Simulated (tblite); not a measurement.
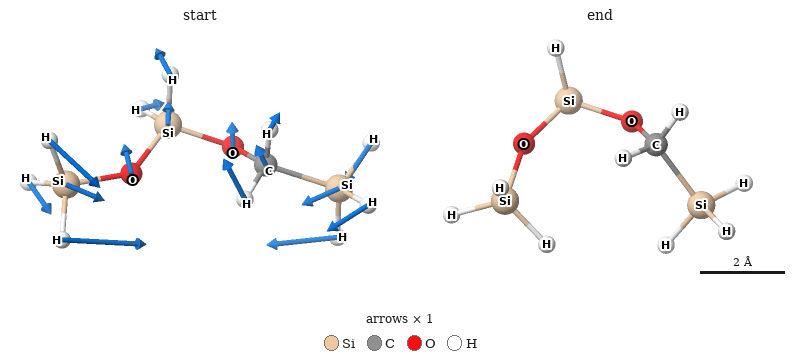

The structure of CH10O2Si3 before (left) and after (right) a relaxation, at one scale. The blue arrows give the displacements, at their true length.

The picture is a ball-and-stick view, seen at a tilt.

Computed with GFN2-xTB geometry optimisation, gas phase (tblite 0.8.0). 

Q: Summarise the run.

A: The largest move after the best rigid fit is that of an H atom, 2.26 Å. Largest moves by element: H 2.26 Å, Si 1.01 Å, O 0.82 Å, C 0.63 Å. Among the contacts that change: O–Si 1.666 → 1.615 Å, H–Si 1.479 → 1.450 Å, O–Si 1.645 → 1.623 Å, C–H 1.113 → 1.094 Å. Bond angles that change, for instance: Si–O–Si 138.6° → 154.9°, Si–C–O 115.9° → 106.0°, C–O–Si 119.1° → 128.8°. Among other motions, groups turn about O–Si by about 160°, O–Si by about 160°, C–O by about 40°. The energy falls by 0.370 eV in 189 geometry steps. The run took 1.4 s on 1 thread of Arm Neoverse V1 (shared host).
